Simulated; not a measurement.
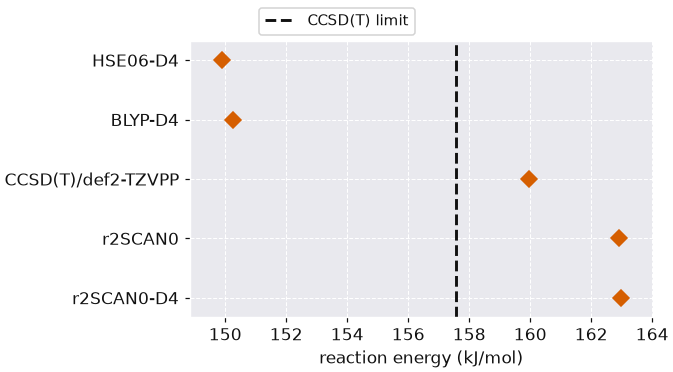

Electronic reaction energy of BSiH₃OF₂ (FB(F)O[SiH3]) → BSiH₃OF₂ (O[SiH2]B(F)F) (SMILES in brackets) at several levels (functionals in def2-TZVPP unless a basis is named), isolated molecules at PBE0-D4 triple-zeta geometries, minima by their frequencies, no zero-point or thermal terms. The line is frozen-core CCSD(T) at the basis limit (MP2 extrapolated from triple and quadruple zeta, plus CCSD(T) less MP2 in a smaller set). No dispersion term is added to r2SCAN0. The distance of CCSD(T)/def2-TZVPP to the limit includes basis error.

> What do zero-point energy and temperature add?

Zero-point change 1.8 kJ/mol; at 298.15 K and 1 bar the CCSD(T) limit plus thermal terms gives an enthalpy of reaction of 160.6 and a free energy of 159.6 kJ/mol (harmonic PBE0-D4 modes, ideal gas).

> What range do the values span, the line included?

From 149.9 kJ/mol (HSE06-D4) to 163.0 kJ/mol (r2SCAN0-D4).

Caveats: one conformer of each flexible molecule.
